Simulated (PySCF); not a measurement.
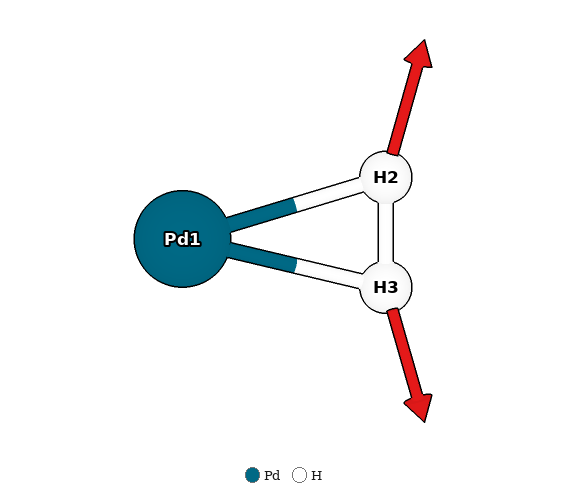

The arrows show one normal mode. The species is neutral and a spin singlet. Harmonic vibrations computed with RKS-based PBE0, Pd x2c-TZVPall, H x2c-TZVPall; spin-free X2C-1e, Gaussian nucleus; density fitting (PySCF 2.14.0) at a stationary point of the same level.

Describe the motion.

Answer. Mostly H–H stretching.

At what wavenumber does it lie?

Answer. 2810 cm⁻¹, symmetry a1 in C2v, infrared intensity 69 km/mol; it is mode 3 of 3 counted from the lowest.

The search tried a few shapes and spins; others may lie lower.

The PySCF run behind this (3 atoms in its input) needed 7.4 s of wall time on 4 threads (processor not recorded).
